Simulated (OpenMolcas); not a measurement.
## Run report: HO, excited-state calculation (part 1 of 4)

The run: excited-state calculation of HO, multiplicity 2. Method and program: MC-PDFT (ftLSDA)/ANO-XS-VDZ, DKH2 (OpenMolcas 26.06).

The geometry comes from this level: PBE0-D4/def2-TZVP.

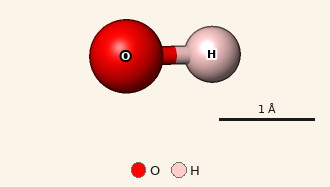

The input geometry (ball-and-stick view, seen at an oblique angle). Bond lengths as drawn: H–O 0.97 Å.

Input
```
* HO MC-PDFT

&GATEWAY
  COORD
  2
  bohr
  O      0.78589930    -0.25161703     0.40544074
  H     -0.78589930     0.25161703    -0.40544074
  BASIS=ANO-XS-VDZ
  GROUP=NoSym

&SEWARD
  RELATIVISTIC=R02E00

&RASSCF
  FILEORB=$CurrDir/step2.RasOrb
  SPIN=2
  NACTEL=7 0 0
  INACTIVE=1
  RAS2=5
  CIROOT=6 6 1
  ORBLISTING=NoCore
  ORBAPPEAR=Compact
  XMSI

&MCPDFT
  KSDFT=FT:LSDA
  MSPDFT
  LAMBDA=0.25
```

Launch command:
```bash
export MOLCAS_MEM=1860
pymolcas step15.inp > step15.log
```

Output
```
--- Start Module: gateway ---

                                              &GATEWAY

                       available to each process: 1.9 GB of memory, 1 thread

++    Symmetry information:
      ---------------------

                    Character Table for C1

                             E
                    a        1  x, y, xy, Rz, z, xz, Ry, yz, Rx, I
--

++    Basis set information:
      ----------------------

      Basis set label: O.ANO-XS...3S2P.

      Electronic valence basis set:
      ------------------
      Associated Effective Charge   8.000000 au
      Associated Actual Charge      8.000000 au
      Nuclear Model: Finite nucleus - Gaussian distribution
        Gaussian exponent, Xi/bohr**(-2):  5.86314E+08

      Shell  nPrim  nBasis  Cartesian Spherical Contaminant
         s       8       3        X
         p       4       2        X

      Basis set label: H.ANO-XS...2S.

      Electronic valence basis set:
      ------------------
      Associated Effective Charge   1.000000 au
      Associated Actual Charge      1.000000 au
      Nuclear Model: Finite nucleus - Gaussian distribution
        Gaussian exponent, Xi/bohr**(-2):  2.12482E+09

      Shell  nPrim  nBasis  Cartesian Spherical Contaminant
         s       4       2        X
--

++    Molecular structure info:
      -------------------------

                    ************************************************
                    **** Cartesian Coordinates / bohr, angstrom ****
                    ************************************************

     Center  Label                x              y              z                     x              y              z
        1      O1               0.785899      -0.251617       0.405441              0.415880      -0.133150       0.214550
        2      H2              -0.785899       0.251617      -0.405441             -0.415880       0.133150      -0.214550
--

            Nuclear Potential Energy              4.35057425 au

--- Stop Module: gateway /rc=_RC_ALL_IS_WELL_ ---

--- Start Module: seward ---

                                              &SEWARD

                       available to each process: 1.9 GB of memory, 1 thread

               SEWARD will generate:
                  Multipole Moment integrals up to order  2
                  Kinetic Energy integrals
                  Nuclear Attraction integrals (finite nuclei - Gaussian type)
                  One-Electron Hamiltonian integrals
                  Velocity integrals
                  Relativistic Douglas-Kroll-Hess integrals:
                    - Parametrization         : EXP
                    - DKH order of Hamiltonian: 2
                    - DKH order of Properties : 0
                         - multipole moment operators
                         - electric potential operators
                         - contact operators
                  Orbital angular momentum around (  0.6927  -0.2218   0.3574 )
                  Velocity quadrupole around (  0.6927  -0.2218   0.3574 )
                  Two-Electron Repulsion integrals

                   Integrals are discarded if absolute value <: 1.00E-14
                   Integral cutoff threshold is set to       <: 1.00E-16

            Nuclear Potential Energy              4.35057425 au

      Basis set specifications :
      Symmetry species         a
      Basis functions           11

--- Stop Module: seward /rc=_RC_ALL_IS_WELL_ ---

--- Start Module: rasscf ---

                                              &RASSCF

                       available to each process: 1.9 GB of memory, 1 thread

      Header of the ONEINT file:
      --------------------------

      OrdInt status: non-squared

      Cartesian coordinates in angstrom:
      -----------------------------------------------------
      No.  Label        X            Y            Z
      -----------------------------------------------------
       1   O1         0.41588000  -0.13315000   0.21455000
       2   H2        -0.41588000   0.13315000  -0.21455000
      -----------------------------------------------------
      Nuclear repulsion energy =    4.35057425

++    Wave function specifications:
      -----------------------------

      Number of closed shell electrons           2
      Number of electrons in active shells       7
      Max number of holes in RAS1 space          0
      Max nr of electrons in RAS3 space          0
      Number of inactive orbitals                1
      Number of active orbitals                  5
      Number of secondary orbitals               5
      Spin quantum number                      0.5
      State symmetry                             1
--

++    Orbital specifications:
      -----------------------

      Symmetry species                           1
                                                 a
      Frozen orbitals                            0
      Inactive orbitals                          1
      Active orbitals                            5
      RAS1 orbitals                              0
      RAS2 orbitals                              5
      RAS3 orbitals                              0
      Secondary orbitals                         5
      Deleted orbitals                           0
      Number of basis functions                 11
--

++    CI expansion specifications:
      ----------------------------

      Number of CSFs                            40
      Number of determinants                    50
      Number of root(s) required                 6
      Root chosen for geometry opt.              6
      CI roots used                              1     2     3     4     5     6
      weights                                0.167 0.167 0.167 0.167 0.167 0.167
      highest root included in the CI            6
      max. size of the explicit Hamiltonian     40
--

++    Optimization specifications:
      ----------------------------

      RASSCF algorithm: Conventional
      Maximum number of macro iterations       200
      Maximum number of SX iterations          100
      Threshold for RASSCF energy            1.000E-08
      Threshold for max MO rotation          1.000E-01
      Threshold for max BLB element          1.000E-04
      Level shift parameter                  5.000E-01
      Make Quasi-Newton update
--

      The MO-coefficients are taken from the file:
      step2.RasOrb
      Title: RASSCF average (pseudo-natural) orbitals

      Total molecular charge    0.00

      ************************************************************************************************************************
      *                                            Wave function control section                                             *
      ************************************************************************************************************************

                                         RASSCF iterations: Energy and convergence statistics
                                         ----------------------------------------------------

          iter iter root      energy       change     param      element    value   shift minimum  type update hh:mm:ss
 Nr of preliminary CI iterations:   1
        1   1    2    0   -75.22113867    0.00E+00  -2.46E-07    2  11 1 -5.60E-07   0.00   0.00    SX    NO    0:00:00
        2   1    2    0   -75.22113867   -5.68E-13  -7.25E-08    3   7 1 -1.07E-07   0.00   0.00    SX    NO    0:00:00
        3   1    1    0   -75.22113867   -1.28E-13   0.00E+00    2  11 1 -2.78E-08   0.00   0.00    SX    NO    0:00:00
        4   1    1    0   -75.22113867    2.56E-13   0.00E+00    2  11 1 -2.78E-08   0.00   0.00    SX    NO    0:00:00
      Convergence after  4 iterations
        5   1    1    0   -75.22113867    1.42E-14   0.00E+00    2  11 1 -2.78E-08   0.00   0.00    SX    NO    0:00:00

 =======================================================================

           Do_Rotate.txt is found in scratch directory.
           Following properties are for XMS intermediate states.

 =======================================================================

      ************************************************************************************************************************
                                                      Wave function printout:
                       occupation of active orbitals, and spin coupling of open shells (u,d: Spin up or down)
      ************************************************************************************************************************

      Note: transformation to natural orbitals
      has been made, which may change the order of the CSFs.

      printout of CI-coefficients larger than  0.05 for root  1
      energy=     -75.418418
      conf/sym  11111     Coeff  Weight
             3  22u20   0.98970 0.97951
            27  2uu2d  -0.10413 0.01084
            35  20u22   0.06533 0.00427

      printout of CI-coefficients larger than  0.05 for root  2
      energy=     -75.418418
      conf/sym  11111     Coeff  Weight
             1  222u0  -0.98970 0.97951
             9  2u2ud   0.10413 0.01084
            22  202u2  -0.06533 0.00427

      printout of CI-coefficients larger than  0.05 for root  3
      energy=     -75.250645
      conf/sym  11111     Coeff  Weight
             7  2u220  -0.99143 0.98293
            21  2022u  -0.08634 0.00746
            23  ud22u   0.06691 0.00448

      printout of CI-coefficients larger than  0.05 for root  4
      energy=     -75.118587
      conf/sym  11111     Coeff  Weight
             5  22uud   0.98866 0.97745
            18  2udu2  -0.11188 0.01252
            20  u2du2   0.06629 0.00439
            28  2uud2   0.06459 0.00417

      printout of CI-coefficients larger than  0.05 for root  5
      energy=     -75.060382
      conf/sym  11111     Coeff  Weight
             2  2220u  -0.70159 0.49223
            10  2u202  -0.08280 0.00686
            15  2202u   0.70159 0.49223
            33  2u022   0.08280 0.00686

      printout of CI-coefficients larger than  0.05 for root  6
      energy=     -75.060382
      conf/sym  11111     Coeff  Weight
             4  22udu   0.99220 0.98447
            18  2udu2   0.05855 0.00343
            28  2uud2   0.10140 0.01028

      Natural orbitals and occupation numbers for root  1
      sym 1:   1.999496   1.984602   1.000000   1.999701   0.016200

      Natural orbitals and occupation numbers for root  2
      sym 1:   1.999496   1.984602   1.999701   1.000000   0.016200

      Natural orbitals and occupation numbers for root  3
      sym 1:   1.994263   0.999626   1.999381   1.999381   0.007350

      Natural orbitals and occupation numbers for root  4
      sym 1:   2.000000   2.000000   1.000000   1.000000   1.000000

      Natural orbitals and occupation numbers for root  5
      sym 1:   2.000000   2.000000   1.000000   1.000000   1.000000

      Natural orbitals and occupation numbers for root  6
      sym 1:   2.000000   2.000000   1.000000   1.000000   1.000000

      ************************************************************************************************************************
      *                                                    Final results                                                     *
      ************************************************************************************************************************

++    Final optimization conditions:
      ------------------------------

      Average CI energy                             -75.22113867
      RASSCF energy for state  6                    -75.06038208
      Super-CI energy                                 0.00000000
      RASSCF energy change                            0.00000000
      Max change in MO coefficients               0.000E+00
      Max non-diagonal density matrix element     0.000E+00
      Maximum BLB matrix element                 -2.778E-08
      (orbital pair   2,  11 in symmetry   1)
      Norm of electronic gradient            1.537E-01
--

      Final state energy(ies):
      ------------------------

::    RASSCF root number  1 Total energy:    -75.41841763
::    RASSCF root number  2 Total energy:    -75.41841763
::    RASSCF root number  3 Total energy:    -75.25064519
::    RASSCF root number  4 Total energy:    -75.11858742
::    RASSCF root number  5 Total energy:    -75.06038208
::    RASSCF root number  6 Total energy:    -75.06038208

++    Molecular orbitals:
      -------------------

      Pseudonatural active orbitals and approximate occupation numbers

      MOLECULAR ORBITALS FOR SYMMETRY SPECIES 1: a

      INDEX  ENERGY  OCCUPATION COEFFICIENTS ...
          1  -20.7267    2.0000
                 1 O1     1s     ( 0.9999)
          2   -1.3737    1.9952
                 2 O1     2s     (-0.8932)   4 O1     2px    ( 0.1258)  10 H2     1s     (-0.1666)
          3   -0.6795    1.8178
                 2 O1     2s     ( 0.4153)   4 O1     2px    ( 0.6604)   6 O1     2py    (-0.2114)   8 O1     2pz    ( 0.3407)
                10 H2     1s     (-0.3463)
          4   -0.4139    1.3332
                 4 O1     2px    (-0.4254)   6 O1     2py    ( 0.1161)   8 O1     2pz    ( 0.8967)
          5   -0.4139    1.3332
                 4 O1     2px    ( 0.2966)   6 O1     2py    ( 0.9541)
          6    0.1342    0.5207
                 2 O1     2s     ( 0.7982)   3 O1     3s     ( 0.1450)   4 O1     2px    (-0.6002)   6 O1     2py    ( 0.1922)
                 8 O1     2pz    (-0.3097)  10 H2     1s     (-1.3858)  11 H2     2s     (-0.3698)
--

      Von Neumann Entropy (Root   1) =  0.56792

      Mulliken population analysis for root number:  1
      -----------------------------------------------

++    Molecular charges:
      ------------------

      Mulliken charges per centre and basis function type
      ---------------------------------------------------

                O1      H2
      1s       1.9997  0.6883
      2s       1.9291  0.0249
      2px      1.3704  0.0000
      2pz      1.0744  0.0000
      2py      1.9377  0.0000
      3s      -0.0112  0.0000
      3px     -0.0124  0.0000
      3pz     -0.0023  0.0000
      3py      0.0013  0.0000
      Total    8.2868  0.7132

      N-E     -0.2868  0.2868

      Total electronic charge=    9.000000

      Total            charge=   -0.000000
--

      Expectation values of various properties for root number:  1
      -----------------------------------------------------------

++    Molecular properties:
      ---------------------

      Charge (e):
                      =   -0.0000
      Dipole Moment (debye):
      Origin of the operator (angstrom)=    0.3666   -0.1174    0.1891
                   X= -1.5491E+00               Y=  4.9598E-01               Z= -7.9919E-01           Total=  1.8123E+00
      Quadrupole Moment (debye*angstrom):
      Origin of the operator (angstrom)=    0.3666   -0.1174    0.1891
                  XX= -4.8155E+00              XY= -4.7210E-01              XZ=  2.7267E-01              YY= -6.1697E+00
                  YZ= -1.0644E-01              ZZ= -5.1183E+00
      In traceless form (debye*angstrom)
                  XX=  8.2851E-01              XY= -7.0815E-01              XZ=  4.0900E-01              YY= -1.2029E+00
                  YZ= -1.5966E-01              ZZ=  3.7434E-01
--

      Mulliken spin population analysis for root number:  1
      ---------------------------------------------------

++    Molecular charges:
      ------------------

      Mulliken spin population per centre and basis function type
      ---------------------------------------------------

                O1      H2
      1s       0.0000 -0.0444
      2s       0.0160  0.0028
      2px      0.1989  0.0000
      2pz      0.8073  0.0000
      2py      0.0153  0.0000
      3s       0.0011  0.0000
      3px      0.0012  0.0000
      3pz      0.0014  0.0000
      3py      0.0001  0.0000
      Total    1.0415 -0.0415

      Total electronic spin=    1.000000
--

      LoProp population analysis for root number:  1
      -----------------------------------------------
```

Time and hardware: the OpenMolcas run behind this (2 atoms in its input) took 3.6 s (wall time) on one thread of Arm Neoverse V2. The host was shared with other jobs, which can slow a run.
